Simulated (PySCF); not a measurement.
# pentyl formate (C6H12O2): electronic excitations at several levels of theory

The runs use PySCF 2.14.0, with density-fitted response routines of our own; the level of theory stands in each step. All values are computed, except where a source is named. Atoms count from 0, in the outputs and in this text.

## 1. Starting geometry

20 atoms, charge 0, multiplicity 1; geometry from: GFN2-xTB.

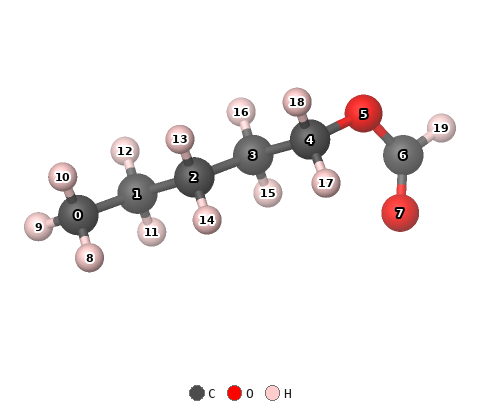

The starting geometry (carbon dark grey, oxygen red, hydrogen pink), atoms numbered; sticks join atoms by distance.

## 2. Geometry optimisation at PBE0-D3(BJ)/def2-SVP

Job settings and geometry (Å):

```
{"job": {"xc": "PBE0", "basis": "def2-SVP", "d3": "d3bj", "grid": 1, "kind": "geom"}, "charge": 0, "multiplicity": 1}
C      3.180794     0.257827     0.389811
C      1.872996     0.606040    -0.310542
C      0.738606    -0.322904     0.116644
C     -0.567129     0.014638    -0.597326
C     -1.698410    -0.909390    -0.155049
O     -2.894962    -0.666408    -0.904730
C     -3.677453     0.309736    -0.487225
O     -3.509898     1.013259     0.464641
H      3.068814     0.335701     1.469034
H      3.973752     0.932858     0.076956
H      3.481807    -0.759821     0.150402
H      1.598899     1.637510    -0.079375
H      2.009946     0.534409    -1.391947
H      1.016411    -1.356500    -0.103291
H      0.591988    -0.240217     1.195681
H     -0.849478     1.046768    -0.379575
H     -0.435202    -0.080681    -1.677412
H     -1.912375    -0.763766     0.908684
H     -1.447313    -1.955330    -0.343757
H     -4.546941     0.376950    -1.164052
```

The run is started by

```bash
$ OMP_NUM_THREADS=1 python probes_run.py task.json out
```

The driver reads the jobs from task.json and runs them one after another.

**Question.** How long does this first job take on 1 thread of Intel Xeon Platinum 8488C, shared host, and how much memory does it need?

About 69 s, with a peak of 0.7 GiB.
